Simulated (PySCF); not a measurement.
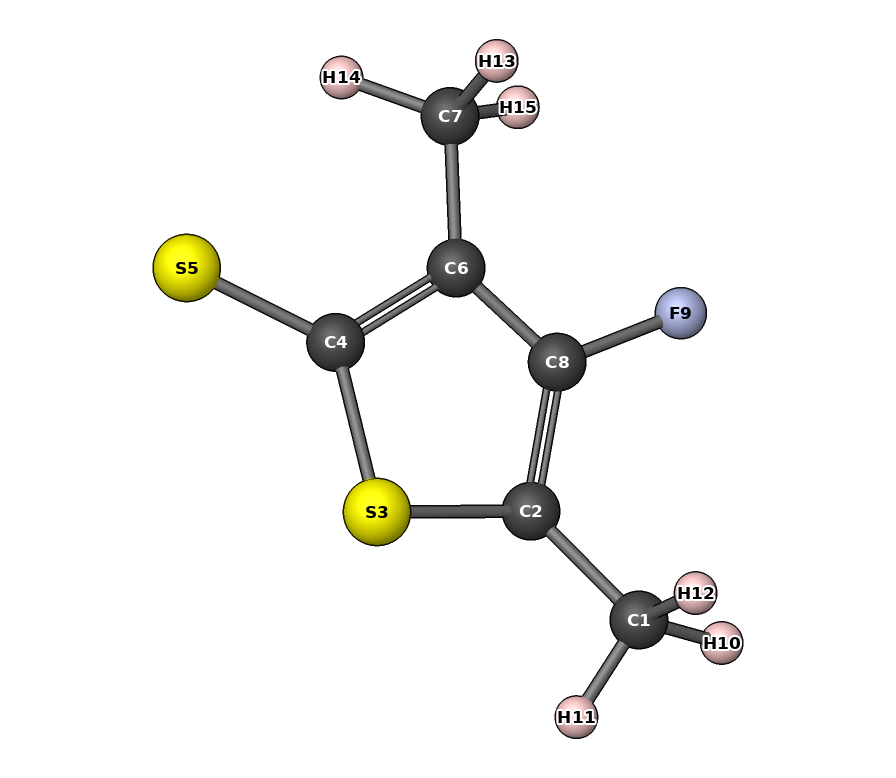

The questions are on isotropic NMR shieldings of the S atoms. State: charge −1, singlet. Geometry: a frame of a GFN2-xTB molecular-dynamics simulation, not a minimum. Level of theory: GIAO PBE0/pcSseg-1 NMR shielding, non-relativistic, gas phase (PySCF 2.14.0).

List the isotropic NMR shieldings of the S atoms.

| atom | σ (ppm) |
| --- | --- |
| S3 | 241.9 |
| S5 | 327.1 |

The PBE0/pcSseg-1 NMR shielding run behind this (15 atoms in its input) needed 32 s of wall time on one thread of Intel Xeon Platinum 8488C, with a peak memory of 0.91 GiB. The host was shared with other jobs, which can slow a run.
